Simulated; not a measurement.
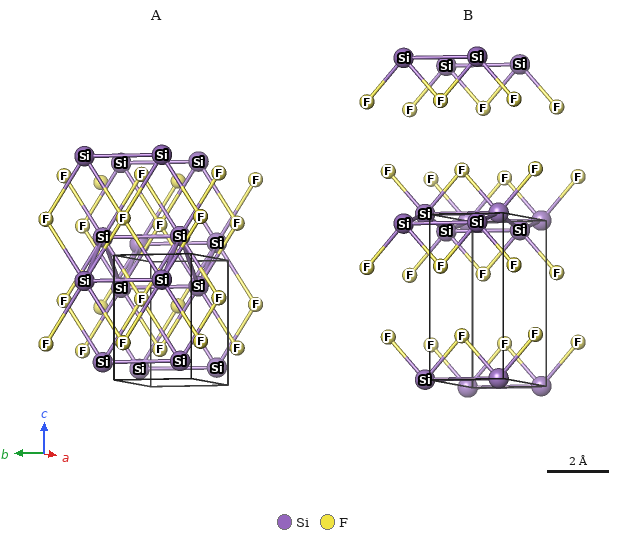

Two geometries of a crystal of SiF (a generated structure, set up in Pmma) (coarse preliminary run), drawn at one scale. One is the start of a relaxation, the other its converged end. Style: ball-and-stick. Shown: the cell of the calculation, repeated 2 × 2 × 2 with one cell outlined, from a free direction.

Level of theory: DFT PBE, scalar-relativistic, plane waves, PAW. Settings: plane-wave cutoff 420 eV; k-point mesh 4 × 6 × 4; occupations gaussian; smearing width 0.1 eV; no spin polarisation; cell and atoms relaxed; force threshold 0.04 eV/Å; at most 70 steps.

### Which of the two is the end point?

Structure B is the relaxed one. After 20 accepted moves (25 points after the start) the energy has fallen by 964 meV per atom. Largest force component: 1.1 eV/Å at the start, 0.012 eV/Å at the end. Pressure: 23.32 GPa at the start and 0.11 GPa at the end. The line search rejected the trial step at point 22 of the run, counted from 0. At 4 points the geometry stayed and the basis and grid were re-selected for the new cell (energy shift of 53.3 meV per atom at most each time). The largest moves relative to the cell, 2.11 Å, are those of F atoms. Largest moves by element: F 2.11 Å, Si 0.80 Å. The volume changes by +47.2 %, with a 4.033 → 4.700 Å (+16.5 %), b 2.670 → 2.540 Å (−4.9 %), c 4.118 → 5.467 Å (+32.8 %). Among the contacts that change: F–Si 2.454 → 4.235 Å, F–Si 2.454 → 1.910 Å, Si–Si 2.543 → 2.392 Å, Si–Si 2.670 → 2.540 Å. Bond angles that change, for instance: Si–Si–Si 105.0° → 158.5°. The space group stays Pmma (No. 51). Cost: 43 s on 1 thread of Arm Neoverse V2 (shared host), peak memory 0.33 GiB.

Limits of the set-up: the k-point mesh may be coarse for a cell with partly filled bands; without a dispersion correction the spacing of layers or molecules that only dispersion holds together is unreliable.
